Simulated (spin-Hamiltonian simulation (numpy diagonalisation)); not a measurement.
# Powder EPR of a carbon triplet at 9.8 GHz

This powder spectrum is simulated, not measured: a spin Hamiltonian for a carbon centre with spin 1 with chosen parameters was diagonalised for many field directions at 9.8 GHz.

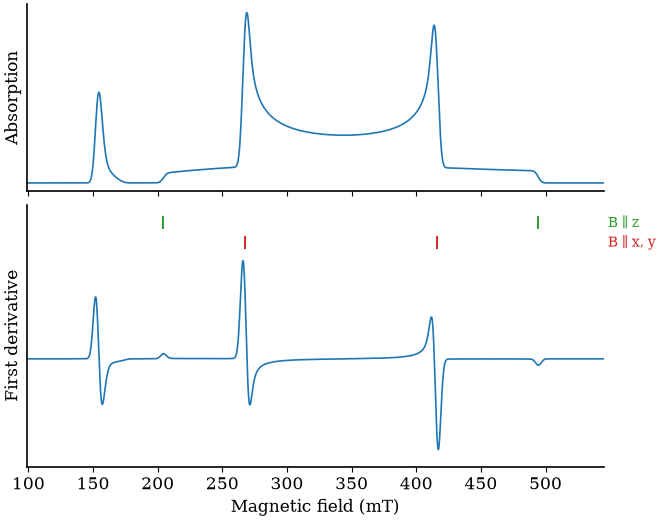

| parameter | value |
| --- | --- |
| electron spin S | 1 |
| g along x, y, z | 2.0033, 2.0035, 2.0038 |
| D, E (MHz) | 4070, 0 |
| A(¹³C) along x, y, z (MHz) | 92.3, 92.3, 43.1 |
| isotopes | natural (1.1 % ¹³C) |
| neighbouring atoms | 3 × H, 37.6 MHz (isotropic) and a dipolar part of 5.30 MHz to ¹H |
| microwave frequency (GHz) | 9.8 |
| line width, peak to peak (mT) | 3.8 |

The marks above the curve show where single crystallites absorb with the field along the named axis, hyperfine splitting left out. |D| is a sizeable part of the microwave quantum (4.07 GHz against 9.8 GHz), so many lines appear far from the 349 mT that g alone would give: the marked ones lie between 204 and 495 mT. Peaks without a mark come from field directions between the axes. The ¹H neighbours couple by only 1.3 mT a step, under the line width of 3.8 mT, so they broaden the lines without splitting them.
